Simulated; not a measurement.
**Run report: LuPd₃, single-point calculation**

The run: single-point calculation of LuPd₃ (Pm-3m, 4 atoms in the cell). Method and program: DFT, PBEsol, plane waves, PAW, no spin polarisation.

The structure was built on a prototype by a generator; it need not be a known phase. Figures and captions count atoms from 1; the log counts them from 0 in places.

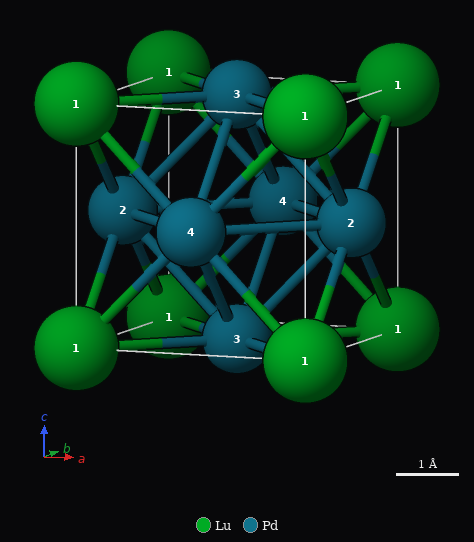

Fig. 1: The structure as given in the input (ball-and-stick view of the cell of the calculation, seen slightly off an axis; atoms are numbered from 1 in the order of the input). An atom can appear more than once, as a periodic image. Near neighbours in the periodic cell (some may lie outside the picture): Lu has 12 Pd at 2.85 Å; Pd has 4 Lu at 2.85 Å and 8 Pd at 2.85 Å.

Input:
```yaml
crystal:
  lattice:
    - [4.02899761, 0.0, 0.0]
    - [0.0, 4.02899761, 0.0]
    - [0.0, 0.0, 4.02899761]
  atoms:
    - { symbol: Lu, position: [0.0, 0.0, 0.0] }
    - { symbol: Pd, position: [0.0, 0.5, 0.5] }
    - { symbol: Pd, position: [0.5, 0.5, 0.0] }
    - { symbol: Pd, position: [0.5, 0.0, 0.5] }
basis:
  ecutwfc: 420
  ecutrho_ratio: 4
kpoints:
  mp_grid: { grid: [12, 12, 12] }
hamiltonian:
  xc: pbesol
scf:
  occupations: { method: gaussian, width: 0.05 }
  n_extra_bands: 16
output:
  forces: true
  stress: true
```

Hardware: 4 threads of Arm Neoverse V1, 24 GiB of memory available, shared host.

Command:
```bash
dft run input.yaml --threads 4 --pin off --max-ram 9216MiB --backend cpu --events-out ev --progress --plain --runs-dir out
```

Output:
```
scf.n_extra_bands = 16 over 40 filled bands (N_el = 79.0): the run solves 56 bands
Engine: dft, aarch64-unknown-linux-gnu
Pseudopotentials: kind: paw
Pseudopotential: Lu, paw, valence charge 25, recommended cutoff 420 eV (normal), Lu.paw
Pseudopotential: Pd, paw, valence charge 18, recommended cutoff 420 eV (normal), Pd.paw
Functional definition: PBEsol
  exchange = pbesol_x
  correlation = pbesol_c
Crystal: 4 atoms, lattice volume = 65.402 Å³
Basis set: ecut = 420 eV, 1309 PW (Γ), exchange–correlation on 54×54×54 points (8 copies of the dense FFT grid, shifted against one another)
Bands: 56, of which v1, the nominal top of the filled ones, is band 40 counted from 1 (39 counted from 0)
Symmetry: 48 space group operations
Space group: Pm-3m (ITA 221), of the structure as read, at distance tolerance 4.0e-5 Å
k-points: 84 of 1728
Non-local potential: Lu, projectors of the file, l = 0: 3, l = 1: 2, l = 2: 2, l = 3: 3
Non-local potential: Pd, projectors of the file, l = 0: 2, l = 1: 2, l = 2: 2, l = 3: 1
PAW form: soft (Blöchl's): semilocal exchange-correlation on the pseudo side does not see the compensation charge
PAW frozen core: Lu, regenerated for the run's functional, and the local potential with it (the file was generated under x = pbe(κ = 0.804, μ = 0.2195149727645171), c = pbe(β = 0.06672455060314922))
PAW frozen core: Pd, regenerated for the run's functional, and the local potential with it (the file was generated under x = pbe(κ = 0.804, μ = 0.2195149727645171), c = pbe(β = 0.06672455060314922))
PAW one-centre angular grid: Lu, 590 points (default); XC on 64 Gauss nodes
PAW one-centre angular grid: Pd, 590 points (default); XC on 64 Gauss nodes
Initial density: superposition of atomic densities (neutral atoms: chi_scale 0, normalization atom), corrected by the library's trained network
Initial wavefunctions: pseudopotential atomic-orbital guess
Functional: x = pbesol(κ = 0.804, μ = 0.12345679012345678), c = pbesol(β = 0.046)
SCF iter   1: F=—  HF=-35335.005685 eV  |F-HF|=—  |Δ(HF+E_count)|=         —  Δρ=1.26e-2  dr2=1.27e-1  ethr=1.77e-3  ⟨swp⟩=7.6  Hψ=23774  notcnv=0  defer=146
preconditioner: auto → Kerker (q_TF=auto, 2.816 Å⁻¹)  [metal: Δε(μ)=0.002 eV  Ē_g=14.942 eV  σ=0.050 eV  W_gap=0.02  n_scr=26 (ndim 8)  ℏωp=33.4 eV  f_vac=0.000  D(μ)=4.10/eV (n_scr^D=32)]
SCF iter   2: F=—  HF=-35334.985699 eV  |F-HF|=—  |Δ(HF+E_count)|=   2.00e-2  Δρ=4.89e-3  dr2=2.43e-2  ethr=1.61e-4  ⟨swp⟩=2.8  Hψ=9573  notcnv=0  defer=715
SCF iter   3: F=—  HF=-35334.983855 eV  |F-HF|=—  |Δ(HF+E_count)|=   1.84e-3  Δρ=1.69e-3  dr2=1.31e-3  ethr=3.08e-5  ⟨swp⟩=2.2  Hψ=6000  notcnv=0  defer=715
SCF iter   4: F=—  HF=-35334.982666 eV  |F-HF|=—  |Δ(HF+E_count)|=   1.19e-3  Δρ=1.12e-3  dr2=8.76e-4  ethr=1.66e-6  ⟨swp⟩=3.0  Hψ=8113  notcnv=0  defer=755
SCF iter   5: F=—  HF=-35334.982420 eV  |F-HF|=—  |Δ(HF+E_count)|=   2.46e-4  Δρ=4.34e-4  dr2=1.80e-4  ethr=1.11e-6  ⟨swp⟩=2.3  Hψ=7974  notcnv=0  defer=801
SCF iter   6: F=—  HF=-35334.982402 eV  |F-HF|=—  |Δ(HF+E_count)|=   1.82e-5  Δρ=1.99e-4  dr2=2.20e-5  ethr=2.28e-7  ⟨swp⟩=2.1  Hψ=6749  notcnv=0  defer=801
SCF iter   7: F=—  HF=-35334.982413 eV  |F-HF|=—  |Δ(HF+E_count)|=   1.13e-5  Δρ=2.06e-5  dr2=3.67e-7  ethr=2.78e-8  ⟨swp⟩=2.0  Hψ=7081  notcnv=0  defer=801
SCF iter   8: F=-35334.982413 eV  HF=-35334.982413 eV  |F-HF|=7.90e-9  |Δ(HF+E_count)|=   2.84e-7  Δρ=4.94e-6  dr2=1.92e-8  ethr=1.27e-10  ⟨swp⟩=6.3  Hψ=21127  notcnv=0
SCF 1 converged in 8 iterations: F = -35334.982413 eV  dr2 = 1.92e-8
  greatest PAW one-centre occupation: 0.999 electrons in one spin orbital (limit 2), on the Pd atom at site 3 (counted from 0), in its partial waves of l = 0
```

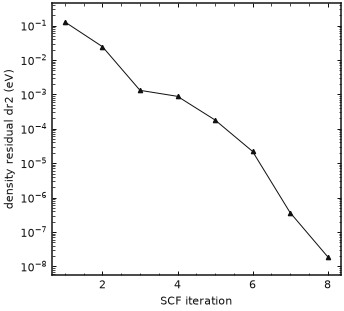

Fig. 2: Convergence of the self-consistent field: density residual dr2 against the SCF iteration. The residual falls at every step.

```
SCF converged after 8 iterations
Free energy (F): -35334.982413 eV
Harris-Foulkes:  -35334.982413 eV  (|F-HF|=7.90e-9)
Internal energy: -35334.976572 eV  (E = F + TS)
E sigma→0 (E₀):  -35334.979492 eV
Entropy (-TS):   -0.005841 eV (-1.460 meV/atom)
Fermi energy:    19.304203 eV
--- Per-component energies (eV) ---
  E_band       = -273.651698
  E_kinetic    = 1968.143422
  E_local      = -11214.723026  (includes V_loc(G=0)·N_el)
  E_nonlocal   = 1239.252232
  E_hartree    = 4636.576870
  E_xc         = -723.000028
  E_vxc        = -895.615040  (∫ρ·V_xc dr)
  E_paw        = -18311.882946  (= ΣΔE_a)
  E_vpaw       = -643.856185  (= ΣTr[D̂ρ^β])
  E_aug_tail   = 0.000565  (compensation charges beyond the density's cutoff)
  E_ewald      = -12931.443401
  E_core_change = 2.099740  (= ΣΔE_core)
  E_smearing   = -0.005841  (= −TS)
  E_closure    = 0.000000  (closes the sum)
  Σ components = -35334.982413   (vs F -35334.982413, Δ=0.00e0)
--- Forces (eV/Å), atoms counted from 1 ---
  atom   1  Lu     0.00000000    -0.00000000    -0.00000000
  atom   2  Pd     0.00000000    -0.00000000     0.00000000
  atom   3  Pd     0.00000000    -0.00000000    -0.00000000
  atom   4  Pd     0.00000000    -0.00000000     0.00000000
  max |Σ_I F_I| component: 2.24e-28 eV/Å
--- Stress (GPa, compression-positive) ---
       -1.248931       0.000000       0.000000
        0.000000      -1.248931       0.000000
        0.000000       0.000000      -1.248931
  P = ⅓ Tr σ = -1.2489 GPa (-12.489 kbar)
```

Results in brief:

- outcome: converged
- space group (tolerance 0.01 Å): Pm-3m (221)
- electrons treated: 79
- free energy: −35334.9824 eV
- Fermi energy: 19.304 eV
- pressure: −1.25 GPa
- largest force (length of the vector): under 0.001 eV/Å
- wall time: 5.3 s (CPU time 20 s)
- peak memory: 0.53 GiB

Remarks:

Settings chosen away from the usual ones: scf.n_extra_bands = 16, kpoints.mp_grid.grid = [12, 12, 12].
